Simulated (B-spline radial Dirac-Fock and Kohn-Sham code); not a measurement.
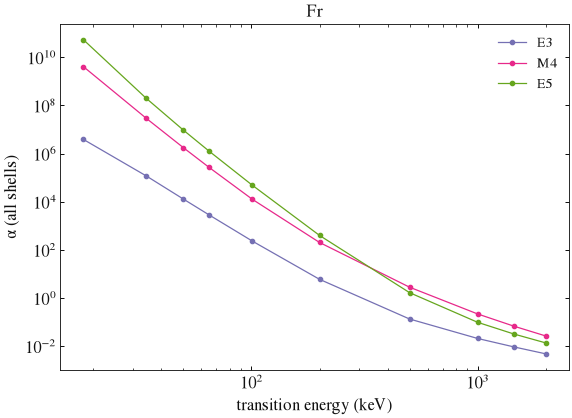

Fig. 1. Total internal conversion coefficients against transition energy, at the marked points and joined by straight lines (also across edges). The total sums all shells and leaves out internal pair formation. Species: francium (Z = 87). Computed with a B-spline radial atomic code: a Dirac–Hartree–Slater potential of the neutral atom, no hole, surface-current nucleus.

What can be read from it?

E3 goes from 3.84 × 10⁶ at 18.1 keV to 0.00475 at 2000 keV; M4 goes from 4.05 × 10⁹ at 18.1 keV to 0.0262 at 2000 keV; E5 goes from 5.31 × 10¹⁰ at 18.1 keV to 0.0135 at 2000 keV.
